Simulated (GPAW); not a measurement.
# Where the electrons go in monolayer WSeS

Monolayer WSeS (WS₂ with one face made of Se), with a = 3.252 Å in the plane. Plotted is the PBE density from GPAW (a 600 eV cutoff and 9 × 9 × 1 k-points) minus the superposed densities of free spherical atoms, in a plane that holds the shortest W–S distance. The geometry is the one relaxed with PBE. Red marks more electrons than in the free atoms, blue fewer; grey discs hide the 0.65 Å about each nucleus in or near the plane.

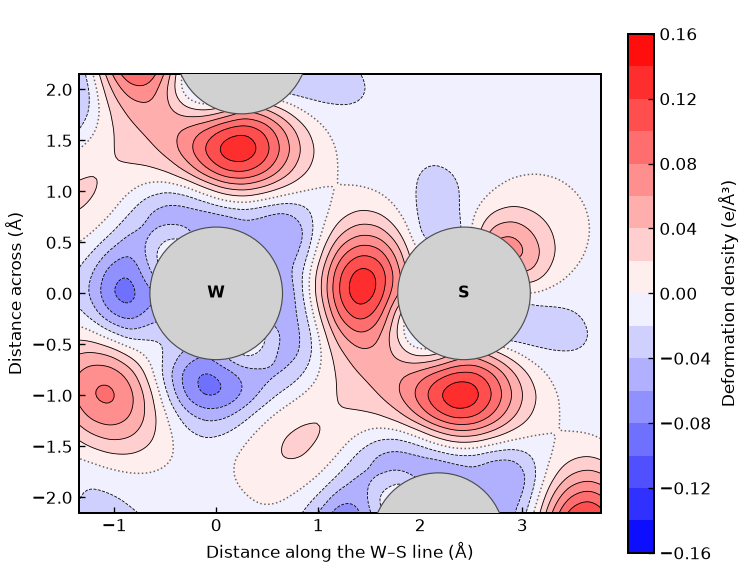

W and S are 2.43 Å apart. Along the line between them the deformation density peaks 0.98 Å from S, at 0.142 e/Å³; halfway it is 0.109 e/Å³. This pile-up between the nuclei is the sign of a covalent bond. Counted over the region closer to an atom than to any other, the charges are S −0.11 e, Se −0.04 e and W +0.15 e (positive where electrons were lost).

Values given without a source come from calculations.

Cost of the run (GPAW, SCF and density, PBE, WSeS, 3 atoms, k-mesh 9×9×1, cutoff 600 eV): 15 s of wall time on 4 MPI ranks of Arm Neoverse N1, shared host.
